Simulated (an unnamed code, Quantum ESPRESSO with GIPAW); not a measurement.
# 23Na and 45Sc NMR of Na3ScCl6, calculated

The task is to compute the NMR parameters of Na3ScCl6 site by site.

Method: DFT, PBEsol, plane-wave PAW (pslibrary 1.0.0 recipes), scalar-relativistic, GIPAW; a patched development version of the program, in Quantum ESPRESSO with GIPAW 8.0dev (patched build).

**1. The starting structure**

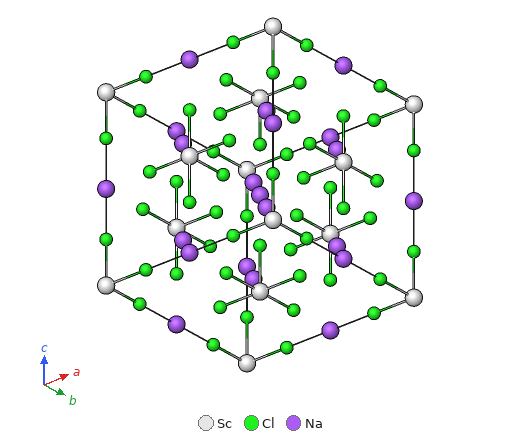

The starting structure, seen from a free direction (scandium white, chlorine green, sodium purple). This picture shows the conventional cell, with its axes. Some periodic images of atoms are drawn too.

The cell is a computed entry of the Materials Project; it need not be the form that is stable at ambient conditions.

This structure had its atoms relaxed beforehand (DFT, PBEsol, plane-wave PAW, default files (PAW set soft_2), scalar-relativistic, the unnamed code), starting from the database entry, since shieldings follow bond lengths closely.

**2. Self-consistent run**

GIPAW is a response on top of the ground state, so the wavefunctions come first. Their errors pass straight into the induced current, hence the tight threshold. No empty states are asked for: the response is solved without them. The mesh has a spacing of 0.36 Å⁻¹ at most. The PAW files were made with ld1.x from the pslibrary 1.0.0 recipes, with GIPAW reconstruction switched on.

scf.in reads:

```
&control
  calculation = 'scf'
  prefix = 'x'
  outdir = './tmp/'
  pseudo_dir = './'
/
&system
  ibrav = 0
  nat = 10
  ntyp = 3
  ecutwfc = 75
  ecutrho = 450
  nbnd = 40
/
&electrons
  conv_thr = 1.0d-10
  mixing_beta = 0.7
  electron_maxstep = 100
/
ATOMIC_SPECIES
  Sc 44.956 Sc.pbesol-spn-kjpaw_psl.1.0.0-gipaw.UPF
  Cl 35.450 Cl.pbesol-n-kjpaw_psl.1.0.0-gipaw.UPF
  Na 22.990 Na.pbesol-spn-kjpaw_psl.1.0.0-gipaw.UPF
CELL_PARAMETERS angstrom
  0.00000000 5.16691600 5.16691600
  5.16691600 0.00000000 5.16691600
  5.16691600 5.16691600 0.00000000
ATOMIC_POSITIONS crystal
  Sc 0.00000000 0.00000000 -0.00000000
  Cl 0.76137109 0.76137109 0.23862891
  Cl 0.76137109 0.23862891 0.76137109
  Cl 0.23862891 0.76137109 0.23862891
  Cl 0.23862891 0.76137109 0.76137109
  Cl 0.23862891 0.23862891 0.76137109
  Cl 0.76137109 0.23862891 0.23862891
  Na 0.50000000 0.50000000 0.50000000
  Na 0.25000000 0.25000000 0.25000000
  Na 0.75000000 0.75000000 0.75000000
K_POINTS automatic
  3 3 3 0 0 0
```

On the command line:

```bash
$ mpirun -np 4 pw.x -nk 4 -in scf.in > scf.out
```

The program printed:

```text
using ibrav=0 with symmetry is DISCOURAGED, use correct ibrav instead

     bravais-lattice index     =            0
     lattice parameter (alat)  =      13.8085  a.u.
     unit-cell volume          =    1861.7476 (a.u.)^3
     number of atoms/cell      =           10
     number of atomic types    =            3
     number of electrons       =        80.00
     number of Kohn-Sham states=           40
     kinetic-energy cutoff     =      75.0000  Ry
     charge density cutoff     =     450.0000  Ry
     scf convergence threshold =      1.0E-10
     mixing beta               =       0.7000
     number of iterations used =            8  plain     mixing
     Exchange-correlation= SLA-PW-PSX-PSC
                           (   1   4  10   8   0   0   0)
[...]
Sc               11.00    44.95600     Sc( 1.00)
     Cl                7.00    35.45000     Cl( 1.00)
     Na                9.00    22.99000     Na( 1.00)

     48 Sym. Ops., with inversion, found
[...]
number of k points=     4
[...]
Dense  grid:   300173 G-vectors     FFT dimensions: (  96,  96,  96)

     Smooth grid:   163041 G-vectors     FFT dimensions: (  80,  80,  80)

     Check: negative core charge=   -0.000002

     Initial potential from superposition of free atoms

     starting charge      79.9783, renormalised to      80.0000
     Starting wfcs are   49 randomized atomic wfcs

     Self-consistent Calculation

     iteration #  1     ecut=    75.00 Ry     beta= 0.70
     Davidson diagonalization with overlap
     ethr =  1.00E-02,  avg # of iterations =  1.0

     Threshold (ethr) on eigenvalues was too large:
     Diagonalizing with lowered threshold

     Davidson diagonalization with overlap
     ethr =  5.19E-04,  avg # of iterations =  3.0

     total energy              =    -949.23093847 Ry
     estimated scf accuracy    <       0.35286743 Ry

     iteration #  2     ecut=    75.00 Ry     beta= 0.70
     Davidson diagonalization with overlap
     ethr =  4.41E-04,  avg # of iterations =  6.2

     total energy              =    -949.33085316 Ry
     estimated scf accuracy    <       0.12666402 Ry

     iteration #  3     ecut=    75.00 Ry     beta= 0.70
[...]
total energy              =    -949.35651999 Ry
     estimated scf accuracy    <       0.00566920 Ry

[...]
total energy              =    -949.36208230 Ry
[...]
iteration # 22     ecut=    75.00 Ry     beta= 0.70
     Davidson diagonalization with overlap
     ethr =  5.17E-13,  avg # of iterations =  9.5

     total energy              =    -949.36208230 Ry
     estimated scf accuracy    <          3.1E-10 Ry

     iteration # 23     ecut=    75.00 Ry     beta= 0.70
     Davidson diagonalization with overlap
     ethr =  3.91E-13,  avg # of iterations =  7.0

     End of self-consistent calculation
     [one-electron energies left out]

!    total energy              =    -949.36208230 Ry
     total all-electron energy =     -8030.023228 Ry
     estimated scf accuracy    <          1.2E-12 Ry

     The total energy is the sum of the following terms:
     one-electron contribution =    -356.37901096 Ry
     hartree contribution      =     204.47089258 Ry
     xc contribution           =    -124.96519865 Ry
     ewald contribution        =    -306.31176894 Ry
     one-center paw contrib.   =    -366.17699633 Ry

     convergence has been achieved in  23 iterations
[...]
JOB DONE.
```

Run time: 2 min. Hardware: 4 MPI ranks of Arm Neoverse V1, shared host; peak memory 2 GiB.

It converged in 23 cycles to an estimated accuracy of 1e-12 Ry, on 4 irreducible k-points.

**3. Shieldings**

The job finds the current that a weak uniform field induces (applied as a long wave, q_gipaw) and the field that this current makes at each nucleus. On atoms with p or d valence electrons much of the paramagnetic part arises close to the nucleus, where the PAW partial waves rebuild the true states. pawproj makes the reconstruction use the PAW data sets' own projectors.

nmr.in reads:

```
&inputgipaw
  job = 'nmr'
  prefix = 'x'
  tmp_dir = './tmp/'
  restart_mode = 'from_scratch'
  verbosity = 'low'
  q_gipaw = 0.01
  spline_ps = .true.
  conv_threshold = 1.0d-11
  use_nmr_macroscopic_shape = .false.
  pawproj(1) = .true.
  pawproj(2) = .true.
  pawproj(3) = .true.
/
```

On the command line:

```bash
$ mpirun -np 4 gipaw.x -in nmr.in > nmr.out
```

The program printed:

```text
[banner, memory and clock lines left out]
[a note of our patched build left out]

     Parallelizing q-star over 1 images

     IMPORTANT: XC functional enforced from input :
     Exchange-correlation= PBESOL
                           (   1   4  10   8   0   0   0)
     Any further DFT definition will be discarded
     Please, verify this is what you really want

     Check: negative core charge=   -0.000002
[...]
alpha_pv=    101.3961 eV

     spline_ps is .false., expect some extrapolation errors

     q-space interpolation up to    90.00 Rydberg

     GIPAW job: nmr
     NMR macroscopic correction: no
[...]
Computing the magnetic susceptibility     isolve=0    ethr=  0.1000E-10
     Starting from scratch
     k-point #    1 of     4      pool #  1    cpu time:       2.6
[...]
End of magnetic susceptibility calculation

     f-sum rule (1st term):
           -76.4229         -0.0000          0.0000
            -0.0000        -76.4229         -0.0000
             0.0000         -0.0000        -76.4229

     f-sum rule (2nd term):
            -2.3531          0.0000         -0.0000
            -0.0000         -2.3531         -0.0000
            -0.0000          0.0000         -2.3531

     f-sum rule (should be   -78.7425):
           -78.7760         -0.0000         -0.0000
            -0.0000        -78.7760         -0.0000
             0.0000         -0.0000        -78.7760

[... susceptibilities left out ...]
     Contributions to the NMR chemical shifts: -------------------------------

     Macroscopic shape contribution in ppm:                    0.00
             0.0000          0.0000          0.0000
             0.0000          0.0000          0.0000
             0.0000          0.0000          0.0000

     Core contribution in ppm:

     Atom  1  Sc  pos: (  0.000000  0.000000  0.000000)  core sigma:        1336.06
     Atom  2  Cl  pos: (  0.707107  0.707107  1.076741)  core sigma:        1049.87
     Atom  3  Cl  pos: (  0.707107  1.076741  0.707107)  core sigma:        1049.87
     Atom  4  Cl  pos: (  0.707107  0.337472  0.707107)  core sigma:        1049.87
     Atom  5  Cl  pos: (  1.076741  0.707107  0.707107)  core sigma:        1049.87
     Atom  6  Cl  pos: (  0.707107  0.707107  0.337472)  core sigma:        1049.87
     Atom  7  Cl  pos: (  0.337472  0.707107  0.707107)  core sigma:        1049.87
     Atom  8  Na  pos: (  0.707107  0.707107  0.707107)  core sigma:         376.66
     Atom  9  Na  pos: (  0.353553  0.353553  0.353553)  core sigma:         376.66
     Atom 10  Na  pos: (  1.060660  1.060660  1.060660)  core sigma:         376.66

     Bare contribution in ppm:

     Atom  1  Sc  pos: (  0.000000  0.000000  0.000000)  bare sigma:         -91.91
[...]
Atom  2  Cl  pos: (  0.707107  0.707107  1.076741)  bare sigma:          55.91
[...]
Atom  3  Cl  pos: (  0.707107  1.076741  0.707107)  bare sigma:          55.91
[...]
Atom  4  Cl  pos: (  0.707107  0.337472  0.707107)  bare sigma:          55.91
[...]
Atom  5  Cl  pos: (  1.076741  0.707107  0.707107)  bare sigma:          55.91
[...]
Atom  6  Cl  pos: (  0.707107  0.707107  0.337472)  bare sigma:          55.91
[...]
Atom  7  Cl  pos: (  0.337472  0.707107  0.707107)  bare sigma:          55.91
[...]
Atom  8  Na  pos: (  0.707107  0.707107  0.707107)  bare sigma:         127.00
[...]
Atom  9  Na  pos: (  0.353553  0.353553  0.353553)  bare sigma:         131.25
[...]
Atom 10  Na  pos: (  1.060660  1.060660  1.060660)  bare sigma:         131.25
[...]
Diamagnetic contribution in ppm:

     Atom  1  Sc  pos: (  0.000000  0.000000  0.000000)  dia sigma:          -9.25
[...]
Atom  2  Cl  pos: (  0.707107  0.707107  1.076741)  dia sigma:          -7.97
[...]
Atom  3  Cl  pos: (  0.707107  1.076741  0.707107)  dia sigma:          -7.97
[...]
Atom  4  Cl  pos: (  0.707107  0.337472  0.707107)  dia sigma:          -7.97
[...]
Atom  5  Cl  pos: (  1.076741  0.707107  0.707107)  dia sigma:          -7.97
[...]
Atom  6  Cl  pos: (  0.707107  0.707107  0.337472)  dia sigma:          -7.97
[...]
Atom  7  Cl  pos: (  0.337472  0.707107  0.707107)  dia sigma:          -7.97
[...]
Atom  8  Na  pos: (  0.707107  0.707107  0.707107)  dia sigma:         108.12
[...]
Atom  9  Na  pos: (  0.353553  0.353553  0.353553)  dia sigma:         108.29
[...]
Atom 10  Na  pos: (  1.060660  1.060660  1.060660)  dia sigma:         108.29
[...]
Paramagnetic contribution in ppm:

     Atom  1  Sc  pos: (  0.000000  0.000000  0.000000)  para sigma:        -432.29
[...]
Atom  2  Cl  pos: (  0.707107  0.707107  1.076741)  para sigma:        -604.96
[...]
Atom  3  Cl  pos: (  0.707107  1.076741  0.707107)  para sigma:        -604.96
[...]
Atom  4  Cl  pos: (  0.707107  0.337472  0.707107)  para sigma:        -604.96
[...]
Atom  5  Cl  pos: (  1.076741  0.707107  0.707107)  para sigma:        -604.96
[...]
Atom  6  Cl  pos: (  0.707107  0.707107  0.337472)  para sigma:        -604.96
[...]
Atom  7  Cl  pos: (  0.337472  0.707107  0.707107)  para sigma:        -604.96
[...]
Atom  8  Na  pos: (  0.707107  0.707107  0.707107)  para sigma:         582.97
[...]
Atom  9  Na  pos: (  0.353553  0.353553  0.353553)  para sigma:         643.16
[...]
Atom 10  Na  pos: (  1.060660  1.060660  1.060660)  para sigma:         643.16
[...]
Paramagnetic US occ-occ contribution in ppm:

     Atom  1  Sc  pos: (  0.000000  0.000000  0.000000)  para_oo sigma:          -2.29
[...]
Atom  2  Cl  pos: (  0.707107  0.707107  1.076741)  para_oo sigma:           2.72
[...]
Atom  3  Cl  pos: (  0.707107  1.076741  0.707107)  para_oo sigma:           2.72
[...]
Atom  4  Cl  pos: (  0.707107  0.337472  0.707107)  para_oo sigma:           2.72
[...]
Atom  5  Cl  pos: (  1.076741  0.707107  0.707107)  para_oo sigma:           2.72
[...]
Atom  6  Cl  pos: (  0.707107  0.707107  0.337472)  para_oo sigma:           2.72
[...]
Atom  7  Cl  pos: (  0.337472  0.707107  0.707107)  para_oo sigma:           2.72
[...]
Atom  8  Na  pos: (  0.707107  0.707107  0.707107)  para_oo sigma:          -2.09
[...]
Atom  9  Na  pos: (  0.353553  0.353553  0.353553)  para_oo sigma:          -1.80
[...]
Atom 10  Na  pos: (  1.060660  1.060660  1.060660)  para_oo sigma:          -1.80
[...]
Paramagnetic US L_R Q_R contribution in ppm:

     Atom  1  Sc  pos: (  0.000000  0.000000  0.000000)  para_lq sigma:        -359.25
[...]
Atom  2  Cl  pos: (  0.707107  0.707107  1.076741)  para_lq sigma:         147.14
[...]
Atom  3  Cl  pos: (  0.707107  1.076741  0.707107)  para_lq sigma:         147.14
[...]
Atom  4  Cl  pos: (  0.707107  0.337472  0.707107)  para_lq sigma:         147.14
[...]
Atom  5  Cl  pos: (  1.076741  0.707107  0.707107)  para_lq sigma:         147.14
[...]
Atom  6  Cl  pos: (  0.707107  0.707107  0.337472)  para_lq sigma:         147.14
[...]
Atom  7  Cl  pos: (  0.337472  0.707107  0.707107)  para_lq sigma:         147.14
[...]
Atom  8  Na  pos: (  0.707107  0.707107  0.707107)  para_lq sigma:        -658.36
[...]
Atom  9  Na  pos: (  0.353553  0.353553  0.353553)  para_lq sigma:        -657.51
[...]
Atom 10  Na  pos: (  1.060660  1.060660  1.060660)  para_lq sigma:        -657.51
[...]
Total NMR chemical shifts in ppm: ---------------------------------------
     (adopting the Simpson convention for anisotropy and asymmetry)-----------

     Atom  1  Sc  pos: (  0.000000  0.000000  0.000000)  Total sigma:         441.07
           441.0667          0.0000         -0.0000
             0.0000        441.0667         -0.0000
            -0.0000         -0.0000        441.0667

     Sc      1    anisotropy:     -0.00    eta:    0.0000
[...]
Atom  2  Cl  pos: (  0.707107  0.707107  1.076741)  Total sigma:         642.70
           526.6586          0.0000         -0.0000
             0.0000        526.6586         -0.0000
            -0.0000          0.0000        874.7845

     Cl      2    anisotropy:    348.13    eta:    0.0000
[...]
Atom  3  Cl  pos: (  0.707107  1.076741  0.707107)  Total sigma:         642.70
[... its tensor is left out ...]
     Atom  4  Cl  pos: (  0.707107  0.337472  0.707107)  Total sigma:         642.70
[... its tensor is left out ...]
     Atom  5  Cl  pos: (  1.076741  0.707107  0.707107)  Total sigma:         642.70
[... its tensor is left out ...]
     Atom  6  Cl  pos: (  0.707107  0.707107  0.337472)  Total sigma:         642.70
[... its tensor is left out ...]
     Atom  7  Cl  pos: (  0.337472  0.707107  0.707107)  Total sigma:         642.70
[... its tensor is left out ...]
     Atom  8  Na  pos: (  0.707107  0.707107  0.707107)  Total sigma:         534.31
           534.3069         -0.0000          0.0000
            -0.0000        534.3069          0.0000
             0.0000          0.0000        534.3069

     Na      8    anisotropy:      0.00    eta:    0.0000
[...]
Atom  9  Na  pos: (  0.353553  0.353553  0.353553)  Total sigma:         600.05
           600.0472         -0.0000         -0.0000
            -0.0000        600.0472         -0.0000
             0.0000         -0.0000        600.0472

     Na      9    anisotropy:     -0.00    eta:    0.0000
[...]
Atom 10  Na  pos: (  1.060660  1.060660  1.060660)  Total sigma:         600.05
[... its tensor is left out ...]
```

The job ended after 17 min (4 MPI ranks; peak memory 1.2 GiB; 66 min of CPU time).

The f-sum rule is met to 0.033 of 78.7 (0.04 %). Converged shieldings require that this miss be small, but a small miss does not prove them.

From the symmetric part of each tensor, with principal values σ11 ≤ σ22 ≤ σ33: σ_iso is their mean, the span is σ33 − σ11 and the skew 3(σ_iso − σ22)/span. (gipaw.x prints an anisotropy in another convention.)

```
 site  atom no.  atoms in cell  σ_iso (ppm)  span (ppm)  skew
   Sc         1              1          441           0     -
   Cl         2              6        642.7       348.1  1.00
Na(1)         8              1        534.3         0.0     -
Na(2)         9              2        600.0         0.0     -
```

The macroscopic shape term is switched off. For a spherical sample the valence susceptibility of this run would add about 7 ppm to every site, a rough estimate, since the susceptibility converges slowly and lacks part of the PAW terms. Differences within the crystal don't depend on it, but shieldings of different compounds can't be compared to better than a few ppm without it.

Sc, Na(1) and Na(2) sit on cubic site symmetry, where the tensor must be isotropic. An axis of order three or more runs through Cl, so two principal values coincide and the skew is ±1. In this run the largest span is that of Cl (site symmetry 4mm), with principal values 526.7, 526.7 and 874.8 ppm.

(Continued in part 2 of 2.)

[Banner, clock, file and message-heading lines were taken out of the pw.x and gipaw.x logs.]

[Logs are printed without paths, hosts, clocks, repeated set-up lines and the standing remarks that a program may print on its own settings, such as how far it seeks lower states.]

[Hosts, paths, dates, database ids (printed as entryN), source tags and the programs' standing remarks are cut or masked in the printed files.]

[Where no reference line passes its bar on scatter, no shift is given, so a measured shift of this compound may stand uncompared.]
